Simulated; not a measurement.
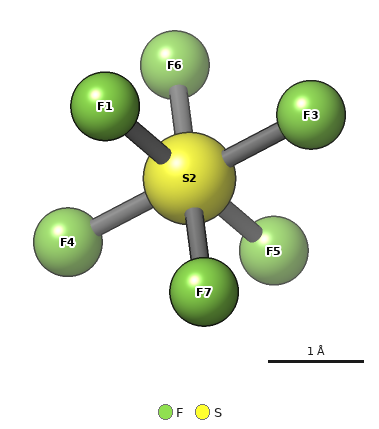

Fig. 1: The structure (ball-and-stick view, seen at a tilt; atoms are numbered from 1 in the order of the input).

**Single-point calculation of SF$_{6}$**

SF$_{6}$, multiplicity 3, computed with MP2/cc-pCVDZ, UHF.

The geometry is that of the parent species in another charge or spin state. The geometry comes from this level: PBE0-D4/def2-TZVP.

## The input
```yaml
crystal:
  periodic: [false, false, false]
  atoms:
    - {symbol: F, position_ang: [-0.566040, -1.308390, 0.646140]}
    - {symbol: S, position_ang: [-0.000000, 0.000000, -0.000000]}
    - {symbol: F, position_ang: [1.164640, 0.012530, 1.045590]}
    - {symbol: F, position_ang: [-1.164600, -0.012550, -1.045640]}
    - {symbol: F, position_ang: [0.565990, 1.308430, -0.646120]}
    - {symbol: F, position_ang: [-0.879260, 0.858880, 0.969040]}
    - {symbol: F, position_ang: [0.879260, -0.858900, -0.969010]}
basis:
  gaussian:
    orbitals: cc-pCVDZ.json
magnetization:
  spin_polarized: true
  initial_magnetization: 2
correlation:
  method: mp2
  electrons: valence
```

Launched with:
```bash
dft run job.yaml --threads 1 --pin off --max-ram 3480MiB --events-out events.jsonl --progress --plain --runs-dir runs
```

## What the program printed
```
Functional definition: HF
  name "HF"
  exchange = exact_x
  correlation = 0
1267 factors; integrals over basis functions are off by at most 5.0e-4 eV
mean field evaluation 1: about -27031.4377 eV, gradient 3.8e1 eV
mean field evaluation 2: about -27031.6099 eV, gradient 3.8e1 eV
mean field evaluation 4: about -27036.2339 eV, gradient 2.5e0 eV
mean field evaluation 8: about -27036.3149 eV, gradient 7.2e-1 eV
mean field evaluation 16: about -27038.6643 eV, gradient 2.6e-1 eV
mean field evaluation 32: about -27038.5450 eV, gradient 6.6e0 eV
mean field evaluation 64: about -27036.6920 eV, gradient 1.8e1 eV
mean field evaluation 96: about -27036.3864 eV, gradient 2.3e0 eV
mean field evaluation 128: about -27038.4413 eV, gradient 4.2e0 eV
mean field -27038.66848320 eV, -993.6527392897 hartree, gradient 6.9e-6 eV, S^2 2.016331; 12 other end points of the search recorded, 0 dependent functions left out
11 core orbitals not correlated: weight in the atoms' cores, before any rotation towards them, 1.000 or more for the frozen orbitals, at most 0.000 for the correlated occupied ones
reference -27038.66848320 eV, -993.6527392897 hartree; 25, 23 occupied and 99, 101 virtual orbitals, 1267 factors
second order -34.60998817 eV of doubles, -0.00000000 eV of singles
Total energy: -27073.27847137 eV, -994.9246328956 hartree
```

## Key numbers

- outcome: converged
- total energy: −994.924633 hartree
- SCF energy: −993.652739 hartree
- MP2 energy: −994.924633 hartree
- correlation energy: −1.271894 hartree
- basis functions: 135
- ⟨S²⟩: 2.016
- SCF solution under orbital rotations: stable
- hardware: 1 thread of Intel Xeon @ 2.90GHz (Ice Lake), 16 GiB of memory available, shared host
- wall time: 48 s
- peak memory: 0.48 GiB
